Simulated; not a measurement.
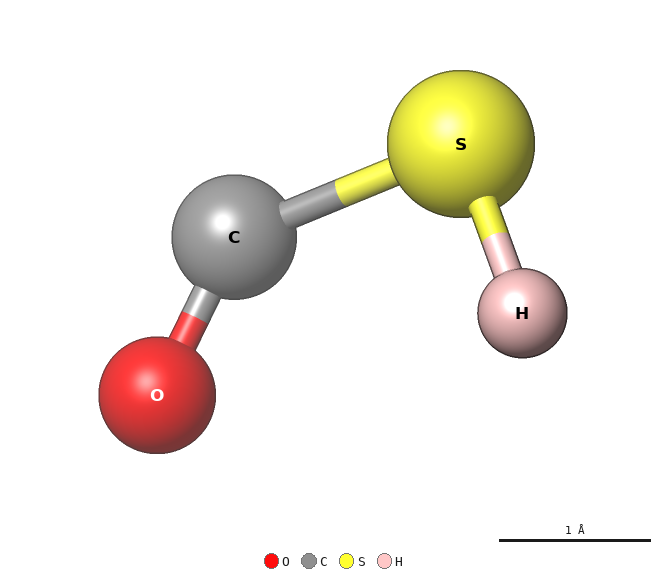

Distant atoms are faded towards the background colour. The species is neutral and a spin doublet. The geometry was computed by an optimisation with PBE0-D4/def2-TZVP. No frequency run is at hand to confirm it as a minimum. Masses are those of the most abundant isotopes; constants are for the rigid equilibrium geometry.

Question: Classify the rotor and give the rotational constants (MHz).

Answer: An asymmetric top (Cs): A = 104923, B = 6094, C = 5759 MHz. Ray's parameter κ is −0.99, close to the prolate limit.

Cost: the PBE0-D4/def2-TZVP run behind this (4 atoms in its input) took 15 s of wall time on 2 threads of Arm Neoverse V2. The host was shared, so the time is rough. The program was a development build.
